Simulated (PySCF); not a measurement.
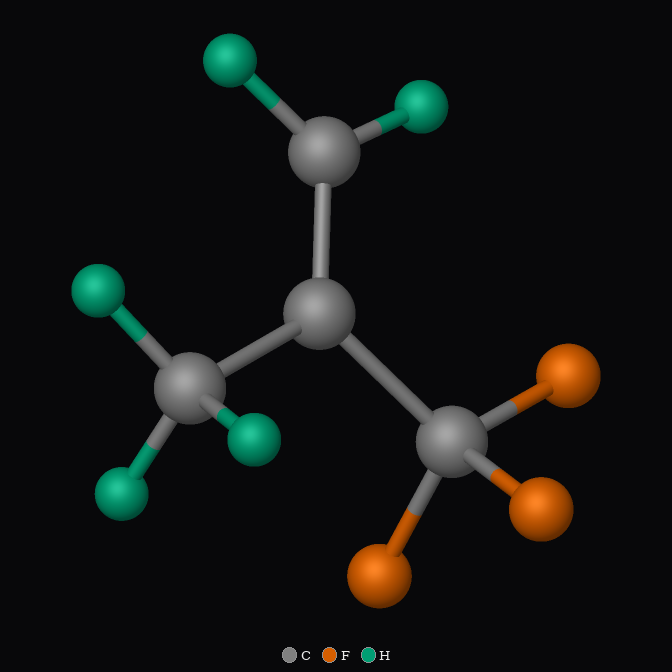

Source: calculation with PySCF.

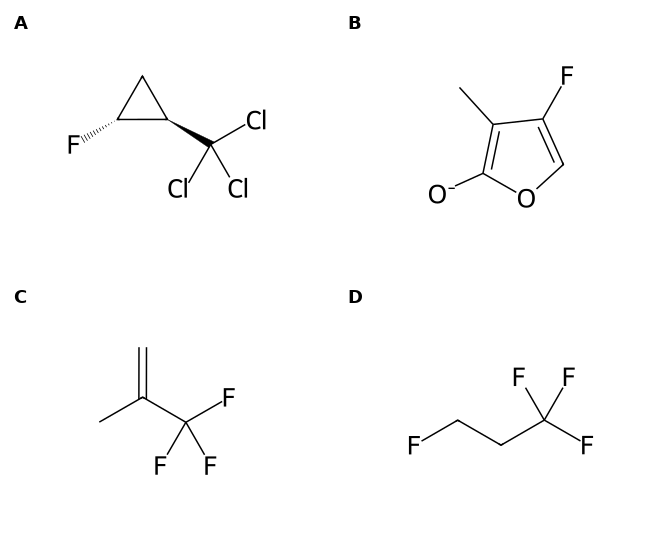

**Which structural formula matches the 3D model?**

C, `C=C(C)C(F)(F)F`.

Cost: 4 timed runs behind this (inputs of 11 to 12 atoms) took 11 to 19 s of wall time each, on one thread of Arm Neoverse V2. The hosts were shared with other jobs.
